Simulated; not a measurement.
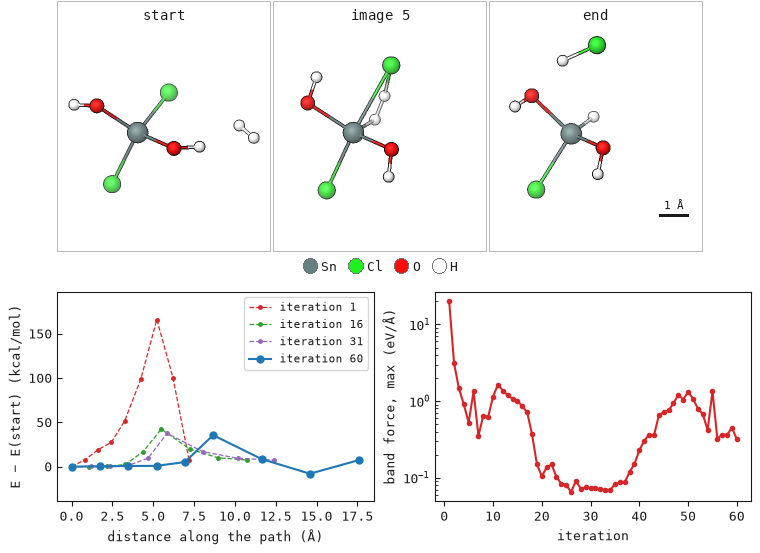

NEB run on SnH$_{4}$O$_{2}$Cl$_{2}$. Images are numbered from 0 (start) to 8 (end). The plot follows the band through its iterations. Style: ball-and-stick. Shown from a free direction.

Theory: RKS BLYP-D4/def2-SVP. Set-up: 7 movable images; climbing image; force threshold 0.05 eV/Å; iteration limit 60; starting path through a guess of the saddle point.

> How did the profile develop, and is the result final?

The result isn't final. The band hadn't converged when the run stopped after 60 iterations. The largest component of the band force went from 20 to 0.32 eV/Å. The barrier read from it is provisional, though the highest image hardly moved in the last two iterations. The first iteration put the highest image at 166.1 kcal/mol. Relative to the start the highest point is image 5 at +35.5 kcal/mol and the end lies at +7.5 kcal/mol, but the profile dips to −8.0 kcal/mol at image 7 on the way, so there may be an intermediate minimum, or an end is no minimum.

The run took 17 min on 2 threads of Arm Neoverse V1 (shared host), peak memory 0.17 GiB.
